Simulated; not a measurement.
H$_{4}$OSi$_{2}$ (SMILES O=[SiH][SiH3])

```xyz
7

O    -1.0372   -0.5597    3.4807
Si    0.0016    0.4524    2.9694
Si    0.1834    1.1146    0.7182
H     0.9976    1.1081    3.8824
H     1.5598    0.7857    0.2352
H    -0.0107    2.5953    0.6410
H    -0.8457    0.4027   -0.0894
```

Geometry: PBE0-D3(BJ)/def2-SVP.

Level of theory: isolated molecule in a Gaussian basis; Kohn-Sham density functional theory, functional PBE0.

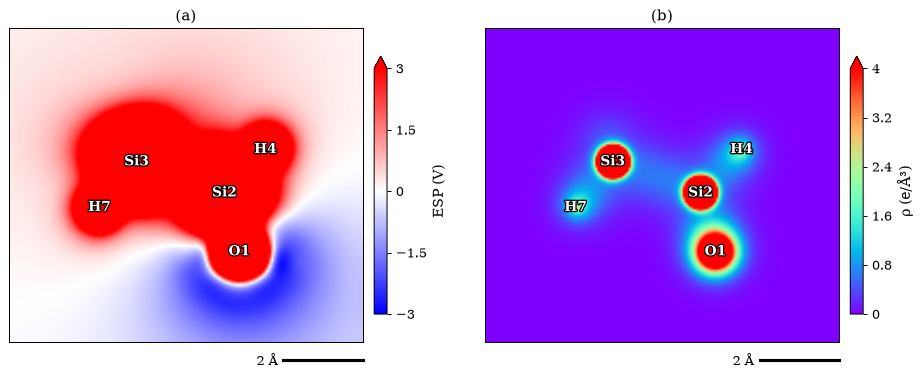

Figure 1. (a) electrostatic potential; (b) electron density on the plane of atoms O1, Si2 and H4.

**What do the fields say about this system?**

The section cuts through O, Si and H sites.
Si–O (1.54 Å): the density is about 1.5 e/Å³ at the midpoint.
Si–Si (2.35 Å): ρ is about 0.63 e/Å³ halfway.
Si–H (1.49 Å): ρ is about 0.81 e/Å³ halfway.
In this plane, outside the dense part of the molecule, the potential is most negative (−2.8 V) near O1.

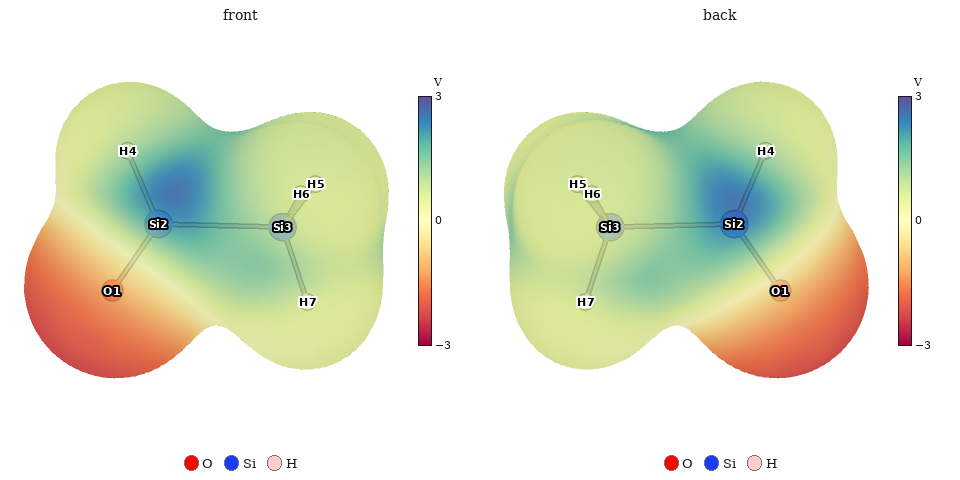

Figure 2. The electrostatic potential painted on the density surface at 0.002 e/bohr³, seen from the front and from behind; red is negative and blue positive.

**Where is the surface potential most negative and most positive?**

The most negative region (about −2.2 V) lies over O1, the most positive (about +2.6 V) over Si2. O1 is a likely acceptor of a hydrogen bond.

**What dipole moment does the calculation give?**

Its dipole moment is 4.05 D.

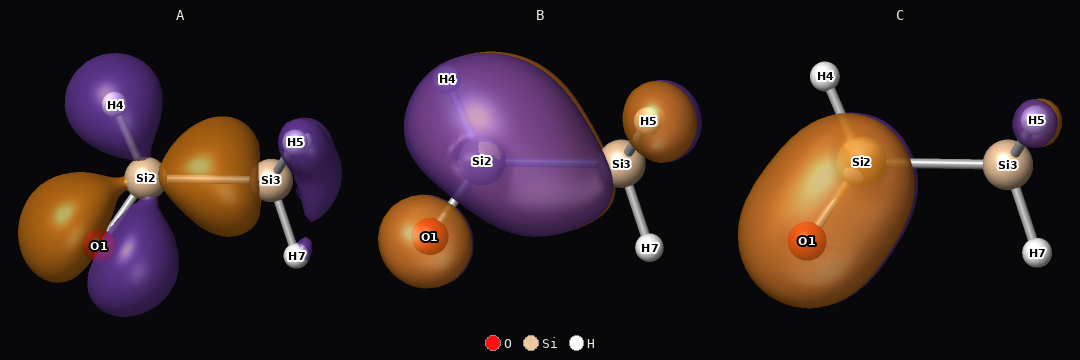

Figure 3. Three frontier orbitals at ±0.08 Å⁻³ᐟ² (orange and purple are the two phases), in no order.

**Order the three orbitals by energy and name them.**

C is the HOMO−1 (−8.94 eV). By Hirshfeld shares it lies mainly on O1 (about 70 %) and Si2 (about 25 %). A is the HOMO (−7.78 eV). Its weight (Hirshfeld) is mainly on O1 (about 55 %), Si2 (about 20 %), Si3 (about 15 %) and H4 (about 10 %). B is the LUMO (−2.53 eV). Its weight (Hirshfeld) is mainly on Si2 (about 60 %), O1 (about 15 %) and Si3 (about 15 %).

**What is the HOMO–LUMO gap?**

5.25 eV between the orbital energies.

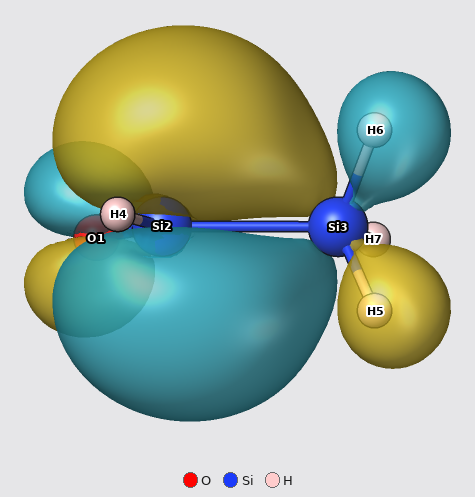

Figure 4. The LUMO at ±0.06 Å⁻³ᐟ² (yellow and cyan are the two phases), seen from one side.

**What is the character of this orbital?**

By Hirshfeld shares it lies mainly on Si2 (about 60 %), O1 (about 15 %) and Si3 (about 15 %). Its energy is −2.53 eV.

The run behind this (7 atoms in its input) took 5.7 s of wall time on one thread of Arm Neoverse V1. Command: `dft run input.yaml --threads 1 --pin off --max-ram 2610MiB --events-out events.jsonl --progress --plain --runs-dir runs`. The host was shared, so the time is rough. The program was a development build.
